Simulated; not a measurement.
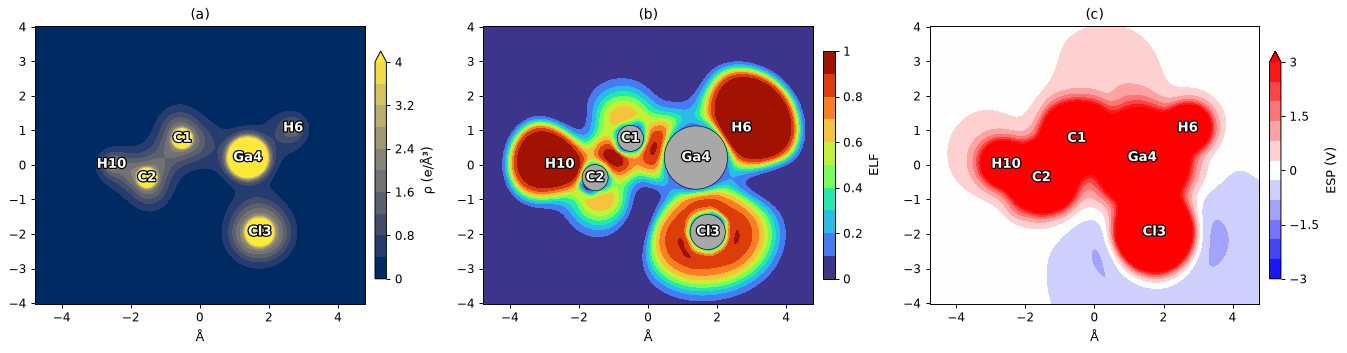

Figure. C₂H₆ClGa (SMILES C[CH2][GaH][Cl]). (a) electron density; (b) ELF; (c) molecular electrostatic potential on the plane of atoms Cl3, Ga4 and H6. Grey discs cover the atomic cores in the ELF map.

Geometry: B3LYP-D3(BJ)/def2-SVP.

Method: isolated molecule in a Gaussian basis; Kohn-Sham density functional theory, functional PBE0.

```xyz
10

C     0.7500    0.4904   -0.4200
C     0.7763   -1.0343   -0.5527
Cl   -1.5469   -0.2967    2.1249
Ga   -0.4310    1.2020    0.9962
H     0.4284    0.9703   -1.3624
H    -0.7046    2.6772    1.4476
H     1.7588    0.8949   -0.2196
H     1.1181   -1.5173    0.3760
H    -0.2237   -1.4408   -0.7698
H     1.4509   -1.3565   -1.3637
```

> Read the bonding off the picture.

The plane passes through C, Cl, Ga and H nuclei. C–C (1.53 Å): the density is about 1.6 e/Å³ at the midpoint; the ELF peaks at about 0.95 between the atoms; localised, covalent bonding. C–Ga (1.98 Å): ρ at the midpoint is about 0.78 e/Å³; the ELF peaks at about 0.90 in the valence shell of C, 0.7 Å from its nucleus, and is about 0.60 at the midpoint. Ga–Cl (2.18 Å): ρ at the midpoint is about 0.68 e/Å³; the ELF peaks at about 0.85 in the valence shell of Cl, 0.8 Å from its nucleus, and is about 0.60 at the midpoint. C–H (1.10 Å): ρ is about 1.9 e/Å³ halfway; the ELF climbs to about 1 towards the hydrogen, as it does in any bond to H; a covalent bond by its length. Ga–H (1.57 Å): ρ at the midpoint is about 1 e/Å³; the ELF climbs to about 1 towards the hydrogen. The ELF also peaks beside Cl3, away from the bonds: lone-pair regions. Outside the dense part of the molecule the potential is most negative (−0.9 V) near Cl3.

The run behind this (10 atoms in its input) took 9.6 s of wall time on 2 threads of Arm Neoverse V1. The command was `dft run input.yaml --threads 2 --pin off --max-ram 4350MiB --events-out events.jsonl --progress --plain --runs-dir runs`. The host was shared, and the program was a development build.
